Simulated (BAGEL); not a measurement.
# UHF/3-21G (density fitting with qzvpp-jkfit) run of C2H3S (SMILES C=[C]S)

Aim: the vertical ionisation energy of C2H3S at UHF/3-21G (density fitting with qzvpp-jkfit), from 2 runs. 

The calculation is run with BAGEL 1.2.2.

1 further run of the same task is left out (set aside as unsound or not needed). Runs told in other sessions of the task aren't counted.

## (1) The molecule

The species is C2H3S (6 atoms), meant as a doublet with charge 0. As SMILES, `C=[C]S`. Geometry: relaxed at GFN2-xTB.

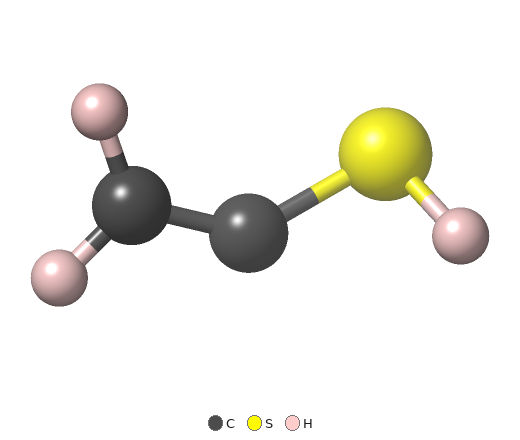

Viewed from a chosen angle; carbon dark grey, sulfur yellow, hydrogen pink.

## (2) The energy at UHF/3-21G (density fitting with qzvpp-jkfit)

job.json reads:

```json
{ "bagel": [

{
  "title": "molecule",
  "basis": "3-21g",
  "df_basis": "qzvpp-jkfit",
  "angstrom": true,
  "geometry": [
    { "atom": "C", "xyz": [      -0.357980,       0.138860,      -0.976080 ] },
    { "atom": "C", "xyz": [      -0.265150,      -0.162780,       0.286270 ] },
    { "atom": "S", "xyz": [       0.936320,      -0.665150,       1.366470 ] },
    { "atom": "H", "xyz": [      -1.323590,       0.290760,      -1.434170 ] },
    { "atom": "H", "xyz": [       0.493710,       0.303210,      -1.632720 ] },
    { "atom": "H", "xyz": [       0.516690,       0.095090,       2.390240 ] }
  ]
},

{
  "title": "uhf",
  "nopen": 1
},

{
  "title": "print",
  "file": "orbitals.molden",
  "orbitals": true
}

]}
```

Command:

```console
$ BAGEL_NUM_THREADS=1 BAGEL job.json > job.out
```

Standard output:

```text
* using 1 threads per process

  ===============================================================
  ===============================================================

  *** Geometry ***

  { "atom" : "C", "xyz" : [     -0.676484,      0.262407,     -1.844524 ] },
  { "atom" : "C", "xyz" : [     -0.501061,     -0.307610,      0.540972 ] },
  { "atom" : "S", "xyz" : [      1.769388,     -1.256951,      2.582254 ] },
  { "atom" : "H", "xyz" : [     -2.501223,      0.549457,     -2.710189 ] },
  { "atom" : "H", "xyz" : [      0.932977,      0.572984,     -3.085394 ] },
  { "atom" : "H", "xyz" : [      0.976403,      0.179694,      4.516899 ] },

  Number of auxiliary basis functions:      332

  Since a DF basis is specified, we compute 2- and 3-index integrals:
    o Being stored without compression. Storage requirement is 0.004 GB

  Number of basis functions:       37
  Number of electrons      :       31

    * METHOD: MOLECULE                             0.04

  *** Open-shell HF ***

  === Nuclear Repulsion ===
    85.8434482637

      * DIIS with orbital gradients will be used.

  === UHF iteration (3-21g) ===
      0       -472.43282152          0.03643544           0.01
      1       -472.49154016          0.01384258           0.01
      2       -472.50139395          0.00662378           0.01
      3       -472.50407005          0.00260088           0.01
      4       -472.50584884          0.00094217           0.01
      5       -472.50653385          0.00052160           0.01
      6       -472.50738871          0.00028930           0.01
      7       -472.50808437          0.00022710           0.01
      8       -472.50933821          0.00015782           0.01
      9       -472.51001507          0.00011455           0.01
     10       -472.51040053          0.00006910           0.01
     11       -472.51048320          0.00002621           0.01
     12       -472.51048562          0.00001723           0.01
     13       -472.51048527          0.00000959           0.01
     14       -472.51048572          0.00000383           0.01
     15       -472.51048585          0.00000137           0.01
     16       -472.51048586          0.00000047           0.01
     17       -472.51048586          0.00000022           0.01
     18       -472.51048586          0.00000011           0.01
     19       -472.51048586          0.00000006           0.01
     20       -472.51048586          0.00000004           0.01
     21       -472.51048586          0.00000003           0.01
     22       -472.51048586          0.00000002           0.01
     23       -472.51048586          0.00000001           0.01
     24       -472.51048586          0.00000001           0.01
    * SCF iteration converged.

    * S^2 (UHF) is 0.9642

    * Permanent dipole moment:
           (    0.166096,    -0.396561,     0.044541) a.u.

    * METHOD: UHF                                  0.24

    * METHOD: PRINT                                0.00

  ===============================================================
```

Wall time 0.42 s (1 thread of AMD EPYC 9B45 (Zen 5), shared host).

## (3) The singlet cation

input.json reads:

```json
{ "bagel": [

{
  "title": "molecule",
  "basis": "3-21g",
  "df_basis": "qzvpp-jkfit",
  "angstrom": true,
  "geometry": [
    { "atom": "C", "xyz": [   -0.357980,    0.138860,   -0.976080 ] },
    { "atom": "C", "xyz": [   -0.265150,   -0.162780,    0.286270 ] },
    { "atom": "S", "xyz": [    0.936320,   -0.665150,    1.366470 ] },
    { "atom": "H", "xyz": [   -1.323590,    0.290760,   -1.434170 ] },
    { "atom": "H", "xyz": [    0.493710,    0.303210,   -1.632720 ] },
    { "atom": "H", "xyz": [    0.516690,    0.095090,    2.390240 ] }
  ]
},
{ "title": "hf", "charge": 1 },
{ "title": "print", "file": "orbitals.molden", "orbitals": true }

]}
```

Command:

```console
$ BAGEL_NUM_THREADS=1 BAGEL input.json > input.out
```

Standard output:

```text
* using 1 threads per process

  ===============================================================
  ===============================================================

  *** Geometry ***

  { "atom" : "C", "xyz" : [     -0.676484,      0.262407,     -1.844524 ] },
  { "atom" : "C", "xyz" : [     -0.501061,     -0.307610,      0.540972 ] },
  { "atom" : "S", "xyz" : [      1.769388,     -1.256951,      2.582254 ] },
  { "atom" : "H", "xyz" : [     -2.501223,      0.549457,     -2.710189 ] },
  { "atom" : "H", "xyz" : [      0.932977,      0.572984,     -3.085394 ] },
  { "atom" : "H", "xyz" : [      0.976403,      0.179694,      4.516899 ] },

  Number of auxiliary basis functions:      332

  Since a DF basis is specified, we compute 2- and 3-index integrals:
    o Being stored without compression. Storage requirement is 0.004 GB

  Number of basis functions:       37
  Number of electrons      :       31

    * METHOD: MOLECULE                             0.04

  *** RHF ***

  === Nuclear Repulsion ===
    85.8434482637

      * DIIS with orbital gradients will be used.

  === RHF iteration (3-21g) ===
      0       -472.11243546          0.02124706           0.00
      1       -472.17626714          0.01440109           0.00
      2       -472.19674155          0.00314275           0.00
      3       -472.19986877          0.00132396           0.00
      4       -472.20039140          0.00060327           0.00
      5       -472.20051192          0.00020439           0.00
      6       -472.20053171          0.00010725           0.00
      7       -472.20053961          0.00006779           0.01
      8       -472.20054438          0.00003029           0.01
      9       -472.20054529          0.00001124           0.01
     10       -472.20054537          0.00000439           0.01
     11       -472.20054538          0.00000232           0.01
     12       -472.20054538          0.00000069           0.01
     13       -472.20054538          0.00000034           0.00
     14       -472.20054538          0.00000016           0.00
     15       -472.20054538          0.00000010           0.00
     16       -472.20054538          0.00000005           0.00
     17       -472.20054538          0.00000003           0.00
     18       -472.20054538          0.00000002           0.00
     19       -472.20054538          0.00000001           0.00
    * SCF iteration converged.

    * Permanent dipole moment:
           (    0.497533,    -0.579762,     0.508162) a.u.

    * METHOD: HF                                   0.13

    * METHOD: PRINT                                0.00

  ===============================================================
```

Run time: 0.32 s. Hardware: 1 thread of AMD EPYC 9B45 (Zen 5), shared host.

## (4) Summary of results

At UHF/3-21G (density fitting with qzvpp-jkfit):

| quantity | value |
| --- | --- |
| doublet C2H3S: total energy | -472.51049 Eh |
| doublet C2H3S: dipole moment | 1.10 D |
| doublet C2H3S: ⟨S²⟩ | 0.964 |
| singlet cation: total energy | -472.20055 Eh |
| singlet cation: HOMO energy | -17.14 eV |
| singlet cation: LUMO energy | -6.66 eV |
| singlet cation: HOMO–LUMO gap | 10.48 eV |
| vertical ionisation energy (to the singlet cation) | 8.434 eV |

The vertical ionisation energy comes to 8.43 eV (194 kcal/mol). ⟨S²⟩ (doublet C2H3S) is 0.96 where a pure doublet has 0.75: the reference is spin-contaminated.
